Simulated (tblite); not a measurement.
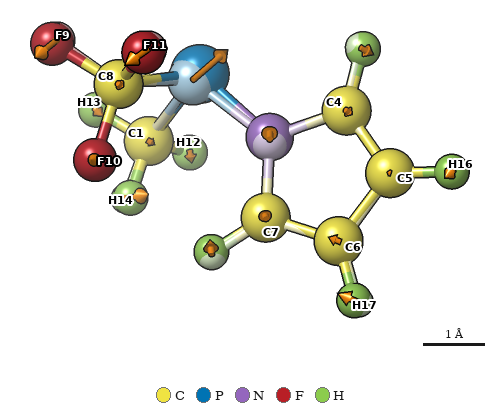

This is a relaxation of C₆H₇F₃NP. The starting structure is drawn faded, the final one solid; orange arrows show the displacements, magnified 5 times. The two geometries are superimposed by the best rigid fit.

The picture is a ball-and-stick view, seen from a free direction.

These are results of tblite, GFN2-xTB geometry optimisation, gas phase, not measurements. 

Describe the change and its energy.

Answer. Over 41 geometry steps the energy falls by 16.7 kcal/mol. The P atom moves most after the best rigid fit: 0.21 Å. By element the largest moves are P 0.21 Å, F 0.15 Å, H 0.13 Å, N 0.09 Å, C 0.06 Å. Some distances before and after: C–P 1.758 → 1.910 Å, C–C 1.391 → 1.358 Å, N–P 1.736 → 1.705 Å, C–N 1.352 → 1.377 Å. Among the angles between lasting bonds that change: P–C–F 108.0° → 115.0°, C–P–C 101.7° → 94.7°, F–C–F 113.5° → 106.9°. The run took 1.5 s on 1 thread of Intel(R) Xeon(R) Processor @ 2.50GHz, on a shared host.
